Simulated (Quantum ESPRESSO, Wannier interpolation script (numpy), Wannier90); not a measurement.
# 2H NiSe2 monolayer: spin Hall conductivity from Wannier functions, part 2 of 3

Wanted: a Wannier model of 2H NiSe2 monolayer with spin–orbit coupling and its spin Hall conductivity.

Quantum ESPRESSO and Wannier90; PBE, plane waves, spinors with spin–orbit coupling; Wannier interpolation.

So far. Step 3 (Relaxation): Over 16 geometries the lattice constant goes from 3.303 to 3.419 Å and the thickness between the outer atoms from 2.88 to 2.72 Å; the total force ends at 0.0065 eV/Å. Step 4 (The state with spin–orbit coupling): The run, held to time reversal, converged; its Fermi energy lies at 1.09 eV on this program's zero.

**8. Wannier90**

Level of this step: PBE plane-wave DFT on spinors with spin-orbit coupling, PseudoDojo norm-conserving fully relativistic potentials; Wannier functions (Wannier90).

The subspace is chosen for smoothness across the zone with the frozen states kept; with no localisation steps the functions are the projections of the trial orbitals on that subspace.

w.win reads:

```
num_wann = 28
num_bands = 94
exclude_bands = 1-28
dis_win_max = 21.31
dis_froz_max = 4.09
dis_num_iter = 100
dis_conv_tol = 1e-7
dis_mix_ratio = 0.8
num_iter = 0
conv_tol = 1e-6
conv_window = 4
num_print_cycles = 50
guiding_centres = true
spinors = true
spn_formatted = true
write_u_matrices = true
begin projections
f=-0.000000,-0.000000,0.500000:s;d
f=0.333333,0.666667,0.584281:s;p
f=0.333333,0.666667,0.415719:s;p
end projections
begin unit_cell_cart
ang
 3.41866809 0.00000000 0.00000000
 -1.70933404 2.96065341 0.00000000
 0.00000000 0.00000000 16.16000000
end unit_cell_cart
begin atoms_frac
Ni -0.00000000 -0.00000000 0.50000000
Se 0.33333333 0.66666667 0.58428131
Se 0.33333333 0.66666667 0.41571869
end atoms_frac
mp_grid = 5 5 1
begin kpoints
 0.0000000000 0.0000000000 0.0000000000
 0.0000000000 0.2000000000 0.0000000000
 0.0000000000 0.4000000000 0.0000000000
 ... (the rest of the uniform mesh)
end kpoints
```

Started as:

```console
OMP_NUM_THREADS=1 mpirun -n 4 wannier90.x w > wannier90.out
```

The program printed:

```text
[excerpt: banners, tables of k-points and intermediate centres left out]
                                    SYSTEM
                                    ------
                              Lattice Vectors (Ang)
                    a_1     3.418668   0.000000   0.000000
                    a_2    -1.709334   2.960653   0.000000
                    a_3     0.000000   0.000000  16.160000
                   Unit Cell Volume:     163.56330  (Ang^3)
                        Reciprocal-Space Vectors (Ang^-1)
                    b_1     1.837904   1.061115  -0.000000
                    b_2     0.000000   2.122229   0.000000
                    b_3     0.000000  -0.000000   0.388811
 *----------------------------------------------------------------------------*
 |   Site       Fractional Coordinate          Cartesian Coordinate (Ang)     |
 +----------------------------------------------------------------------------+
 | ni   1   0.00000   0.00000   0.50000   |    0.00000   0.00000   8.08000    |
 | se   1   0.33333   0.66667   0.58428   |   -0.00000   1.97377   9.44199    |
 | se   2   0.33333   0.66667   0.41572   |   -0.00000   1.97377   6.71801    |
 *----------------------------------------------------------------------------*
                                ------------
                                K-POINT GRID
                                ------------
             Grid size =  5 x  5 x  1      Total points =   25
 *---------------------------------- MAIN ------------------------------------*
 |  Number of Wannier Functions               :                28             |
 |  Number of Objective Wannier Functions     :                28             |
[... cut ...]
 | Iter  Delta Spread     RMS Gradient      Spread (Ang^2)  |<-- CONV
 +--------------------------------------------------------------------+<-- CONV
 Initial State
      0     0.366E+02     0.0000000000       36.5769365042  <-- CONV
 Final State
  WF centre and spread    1  ( -0.000167,  0.000096,  8.080000 )     1.94940685
  WF centre and spread    2  ( -0.000167,  0.000096,  8.080000 )     1.94940686
  WF centre and spread    3  (  0.000000, -0.000000,  8.080000 )     0.56027293
  WF centre and spread    4  (  0.000000, -0.000000,  8.080000 )     0.56027293
  WF centre and spread    5  ( -0.000000, -0.007021,  8.080000 )     0.52667646
  WF centre and spread    6  ( -0.000000, -0.007021,  8.080000 )     0.52667646
  WF centre and spread    7  ( -0.000000,  0.007065,  8.080000 )     0.52667711
  WF centre and spread    8  ( -0.000000,  0.007065,  8.080000 )     0.52667711
  WF centre and spread    9  (  0.000000, -0.019355,  8.080000 )     0.57851515
  WF centre and spread   10  (  0.000000, -0.019355,  8.080000 )     0.57851515
  WF centre and spread   11  ( -0.000001,  0.019367,  8.080000 )     0.57851298
  WF centre and spread   12  ( -0.000001,  0.019367,  8.080000 )     0.57851298
  WF centre and spread   13  ( -0.000017,  1.973779,  9.416523 )     1.15833123
  WF centre and spread   14  ( -0.000017,  1.973779,  9.416523 )     1.15833123
  WF centre and spread   15  ( -0.000008,  1.973774,  9.512751 )     1.87988476
  WF centre and spread   16  ( -0.000008,  1.973774,  9.512751 )     1.87988477
  WF centre and spread   17  (  0.000003,  1.984092,  9.380812 )     1.87300325
  WF centre and spread   18  (  0.000003,  1.984092,  9.380812 )     1.87300325
  WF centre and spread   19  ( -0.000006,  1.963122,  9.380831 )     1.87298407
  WF centre and spread   20  ( -0.000006,  1.963122,  9.380831 )     1.87298409
  WF centre and spread   21  ( -0.000017,  1.973779,  6.743477 )     1.15833124
  WF centre and spread   22  ( -0.000017,  1.973779,  6.743477 )     1.15833123
  WF centre and spread   23  ( -0.000008,  1.973774,  6.647249 )     1.87988478
  WF centre and spread   24  ( -0.000008,  1.973774,  6.647249 )     1.87988477
  WF centre and spread   25  (  0.000003,  1.984092,  6.779188 )     1.87300330
  WF centre and spread   26  (  0.000003,  1.984092,  6.779188 )     1.87300327
  WF centre and spread   27  ( -0.000006,  1.963122,  6.779169 )     1.87298411
  WF centre and spread   28  ( -0.000006,  1.963122,  6.779169 )     1.87298411
  Sum of centres and spreads ( -0.000451, 31.579370,226.240000 )    36.57693644
         Spreads (Ang^2)       Omega I      =    26.262614095
        ================       Omega D      =     0.018923644
                               Omega OD     =    10.295398765
    Final Spread (Ang^2)       Omega Total  =    36.576936504
 Writing checkpoint file w.chk... done
 *---------------------------------------------------------------------------*
 |                               PLOTTING                                    |
 *---------------------------------------------------------------------------*
 All done: wannier90 exiting
```

The job ended (4 MPI ranks of Arm Neoverse V1, shared host).

This step gave:

```yaml
gauge_invariant_spread: 26.26 Å²
diagonal_spread: 0.01892 Å²
off_diagonal_spread: 10.30 Å²
total_spread: 36.58 Å²
```

**9. Check of the interpolation**

Before any sum the model is held against the path.

w.win reads:

```
(the same file with)
geninterp = true
```

Started as:

```console
OMP_NUM_THREADS=1 postw90.x w > geninterp.out
```

The program printed:

```text
[excerpt: banners, tables of k-points and intermediate centres left out]
                                    SYSTEM
                                    ------
                              Lattice Vectors (Ang)
                    a_1     3.418668   0.000000   0.000000
                    a_2    -1.709334   2.960653   0.000000
                    a_3     0.000000   0.000000  16.160000
                   Unit Cell Volume:     163.56330  (Ang^3)
                        Reciprocal-Space Vectors (Ang^-1)
                    b_1     1.837904   1.061115  -0.000000
                    b_2     0.000000   2.122229   0.000000
                    b_3     0.000000  -0.000000   0.388811
 *----------------------------------------------------------------------------*
 |   Site       Fractional Coordinate          Cartesian Coordinate (Ang)     |
 +----------------------------------------------------------------------------+
 | ni   1   0.00000   0.00000   0.50000   |    0.00000   0.00000   8.08000    |
 | se   1   0.33333   0.66667   0.58428   |   -0.00000   1.97377   9.44199    |
 | se   2   0.33333   0.66667   0.41572   |   -0.00000   1.97377   6.71801    |
 *----------------------------------------------------------------------------*
 *-------------------------------- POSTW90 -----------------------------------*
 |  Number of Wannier Functions               :                28             |
 |  Number of electrons per state             :                 1             |
 |  Scissor shift applied to conduction bands :             0.000             |
 |  Number of valence bands                   :       not defined             |
 |  Fermi energy (eV)                         :             0.000             |
 |  Output verbosity (1=low, 5=high)          :                 1             |
[... cut ...]
 *----------------------------------------------------------------------------*
 *----------------------------------------------------------------------------*
 *------------------------Generic Band Interpolation--------------------------*
 |  Compute Properties at given k-points      :                 T             |
 |  Calculate band gradients                  :                 F             |
 |  Write data into a single file             :                 T             |
 *----------------------------------------------------------------------------*
 *---------------------------------- K-MESH ----------------------------------*
 +----------------------------------------------------------------------------+
 |                    Distance to Nearest-Neighbour Shells                    |
 |                    ------------------------------------                    |
 |          Shell             Distance (Ang^-1)          Multiplicity         |
 |          -----             -----------------          ------------         |
 +----------------------------------------------------------------------------+
 | The b-vectors are chosen automatically                                     |
 | The following shells are used:                       1,  2                 |
 +----------------------------------------------------------------------------+
 |                        Shell   # Nearest-Neighbours                        |
 |                        -----   --------------------                        |
 |                          1               2                                 |
 |                          2               6                                 |
 +----------------------------------------------------------------------------+
 | Completeness relation is fully satisfied [Eq. (B1), PRB 56, 12847 (1997)]  |
 +----------------------------------------------------------------------------+
 |                  b_k Vectors (Ang^-1) and Weights (Ang^2)                  |
 |                  ----------------------------------------                  |
 |            No.         b_k(x)      b_k(y)      b_k(z)        w_b           |
 |            ---        --------------------------------     --------        |
 +----------------------------------------------------------------------------+
 |                           b_k Directions (Ang^-1)                          |
 |                           -----------------------                          |
 |            No.           x           y           z                         |
 |            ---        --------------------------------                     |
 +----------------------------------------------------------------------------+
 Reading restart information from file w.chk :
 written on   at 00:22:08 ... done
 *---------------------------------------------------------------------------*
 |                      Generic Band Interpolation routines                  |
 *---------------------------------------------------------------------------*
 |                                All done.                                  |
 *---------------------------------------------------------------------------*
 *===========================================================================*
 *===========================================================================*
 All done: postw90 exiting
```

Wannier model against the run's bands. The electronic bands at the labelled points (eV, zero at the Fermi level; # counts the bands kept):

```
point    #15    #16    #17    #18    #19    #20   #21   #22
    Γ   0.86   0.86   1.02   1.02   1.02   1.02  1.36  1.36
    M  -1.48  -1.48  -1.18  -1.18   1.10   1.10  1.17  1.17
    K  -2.03  -1.89  -0.93  -0.77  -0.23  -0.21  1.38  1.40
    Γ   0.86   0.86   1.02   1.02   1.02   1.02  1.36  1.36
```

The same for DFT:

```
point    #15    #16    #17    #18    #19    #20   #21   #22
    Γ   0.86   0.86   1.02   1.02   1.02   1.02  1.36  1.36
    M  -1.48  -1.48  -1.19  -1.19   1.11   1.11  1.19  1.19
    K  -2.03  -1.88  -0.92  -0.76  -0.19  -0.16  1.36  1.39
    Γ   0.86   0.86   1.02   1.02   1.02   1.02  1.36  1.36
```

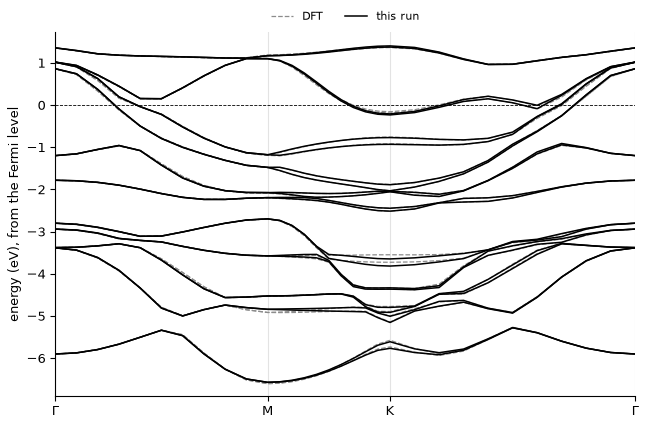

Electronic bands along the path; dashed: DFT.

Numbers from this step:

- miss along the path near the Fermi energy, r.m.s.: 0.0145 eV
- miss along the path near the Fermi energy, largest: 0.0528 eV

**10. Berry-phase sums**

Now the model is summed over the zone. Several meshes show the convergence; the finer ones use the symmetry of the state to skip equivalent points.

A script takes Wannier90's subspace and gauge as they are, with no iterations of its own, and reads the exact spin matrices. Pairs of states closer than 0.02 eV are damped in the spin and orbital sums (the key broadening serves the optics alone). Meshes are rounded to multiples of the Wannier mesh, and the results are averaged over the point group, which imposes its zeros and equalities. The cell holds 16.2 Å along the normal, vacuum included. Logs give S/cm of that cell; tables and results give the sheet's conductance, and components with a current or field along the normal have no meaning.

berry.in reads:

```
seed = w
model = wannier90
reduce_mesh = true
fermi_energy = 1.09081
temperature = 100
threads = 4
electrons = 22
meshes = 55 55 1  120 120 1  175 175 1
outer_window = -14.54 21.31
frozen_window = -14.54 4.09
broadening = 0.1
plane = -0.5 -0.5 -0.0  1 0 0  0 1 0
plane_points = 61
node_window = 0.2
node_mesh = 14
```

Started as:

```console
python berry.py berry.in
```

The program printed:

```text
Wannier interpolation of Berry-phase quantities

 bands 94, functions 28, k-points 25 (5 5 1), neighbours 8
 states in the outer window: 78 to 92; frozen: 26 to 26
 subspace: Omega_I = 26.2626 A^2 [...]; least singular value of the projections 4.44e-01; [...]; share on the trial orbitals 0.9633
 total spread 36.5769 A^2
   n      centre (A)                     spread (A^2)
   1   -0.0002    0.0001    8.0800     1.9494
   2   -0.0002    0.0001    8.0800     1.9494
   3    0.0000    0.0000    8.0800     0.5603
   4    0.0000    0.0000    8.0800     0.5603
   5    0.0000   -0.0070    8.0800     0.5267
   6    0.0000   -0.0070    8.0800     0.5267
[...]
sums are averaged over 24 operations of the point group (12 with time reversal)
 Fermi level of the model for 22 electrons at 100 K: 1.1469 eV (+56 meV from the typed one)
 model ready after 1 s

 anomalous Hall conductivity at the Fermi level (S/cm)
   mesh            T = 0: yz          zx          xy    |  T: yz          zx          xy       seconds   points summed
   55   55    1          0.0         0.0         0.0  |         0.0         0.0         0.0       1.4      3025
  120  120    1          0.0         0.0         0.0  |         0.0         0.0         0.0       0.8      1525
  175  175    1          0.0         0.0         0.0  |         0.0         0.0         0.0       1.4      3000
 mesh 55 55 1: spin Hall z:xy x:yz y:zx     101.1      -1.5      44.6; orbital     729.7    -210.8      60.8; Nernst   0.000   0.000   0.000
 mesh 120 120 1: spin Hall z:xy x:yz y:zx     100.3      -1.2      44.1; orbital     729.5    -209.9      61.8; Nernst   0.000   0.000   0.000
 mesh 175 175 1: spin Hall z:xy x:yz y:zx      99.9      -1.3      43.9; orbital     727.9    -209.6      62.1; Nernst   0.000   0.000   0.000
 largest part removed by the averaging on the shifted mesh 55 55 1 (noise of model and mesh): ahc 3, shc 1, ohc 2

 at the Fermi level, T = 100 K: states below 22.000, density of states 3.078 /eV a cell
[...]
plasma energies xx yy zz (eV):    2.919    2.919    0.000
[...]
spin Hall conductivity ((hbar/e) S/cm); rows current, columns field
   x         0.0        0.0        0.0
             0.0        0.0       -1.3
             0.0      -43.9        0.0
   y         0.0        0.0        1.3
             0.0        0.0        0.0
            43.9        0.0        0.0
   z         0.0       99.9        0.0
           -99.9        0.0        0.0
             0.0        0.0        0.0
 orbital (atom-centred) Hall conductivity ((hbar/e) S/cm); rows current, columns field
   x         0.0        0.0        0.0
             0.0        0.0     -209.6
             0.0      -62.1        0.0
   y         0.0        0.0      209.6
             0.0        0.0        0.0
            62.1        0.0        0.0
   z         0.0      727.9        0.0
          -727.9        0.0        0.0
             0.0        0.0        0.0
[...]
curvature map on 61 x 61 points: largest |Omega| x y z (A^2)        0.0        0.0       23.2

 touching points of neighbouring bands within 0.2 eV: 5 found (0 s; the search isn't exhaustive)
    k (fractional)              lower band  E-EF (eV)  Chern number
  -0.1334   0.0814   0.0000       19       0.163 line or unresolved
   0.0813  -0.1334   0.0000       19       0.163 line or unresolved
   0.1667   0.0637   0.0000       21      -0.141 line or unresolved
   0.0638   0.1667   0.0000       21      -0.141 line or unresolved
   0.2029  -0.2029   0.0000       23       0.084 line or unresolved

 done after 7 s
```

Wall time 7.7 s (4 threads); peak memory 0.19 GiB.

Counting electrons on the dense mesh moves the Fermi energy by +56 meV from the typed one; the mesh and smearing of the self-consistent run and the miss of the model all enter. All sums of the script use the moved value.

The model follows the run's bands within 1.5 eV of the Fermi energy to 14 meV r.m.s. and 53 meV at worst, inside the 50 and 400 meV that were set as limits.

On the meshes from coarse to fine the spin Hall component z:xy at 100 K reads 0.422, 0.418 and 0.417 (hbar/e) e²/h. The last step changes it by under 1 %, so at the Fermi energy the sum has settled for this model.

T = 100 K, mesh [175, 175, 1]. Spin Hall conductivity, z:xy against shift of the Fermi energy, zero at the neutral filling:

```
shift of the Fermi energy (eV)  spin Hall conductivity, z:xy ((hbar/e) e²/h)
                         -1.50                                         0.224
                         -1.25                                         0.274
                         -1.00                                        -0.024
                         -0.75                                        -0.011
                         -0.50                                         0.113
                         -0.25                                          0.19
                          0.00                                         0.417
                          0.25                                         0.483
                          0.50                                          0.75
                          0.75                                         0.908
                          1.00                                          1.12
                          1.25                                         0.035
                          1.50                                        -0.006
```

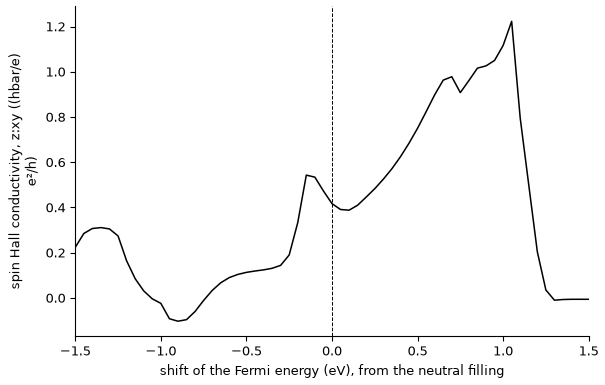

Spin Hall conductivity, z:xy, plotted against shift of the Fermi energy.

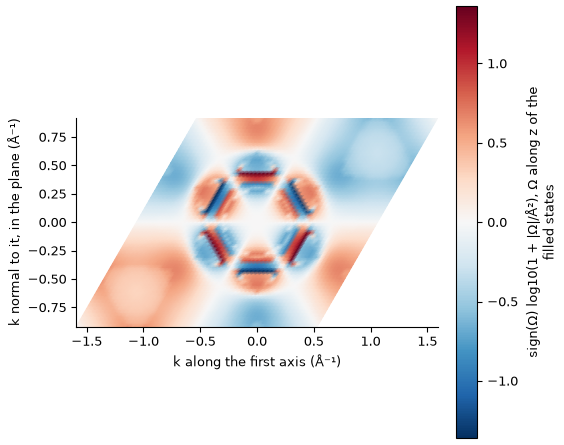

Sign(Ω) log10(1 + |Ω|/Å²), Ω along z of the filled states over k along [1.0, 0.0, 0.0] and k along [0.0, 1.0, 0.0].

(Part 2 of 3 ends here.)

[Logs and program files are shortened in this print: banners, set-up blocks, solver, clock and traceback lines can be left out without a mark of their own.]

[Logs are printed without paths, hosts, clocks, repeated set-up lines and the standing remarks that a program may print on its own settings, such as how far it seeks lower states.]

[Hosts, paths, dates, database ids (printed as entryN), source tags and the programs' standing remarks are cut or masked in the printed files.]

[Where a cell is said to come from a database of computed structures, the database is the Materials Project.]

[Lattice constants of own cells that a recipe calls measured were typed without a cited source.]

[This study's Quantum ESPRESSO runs used version 7.5.]
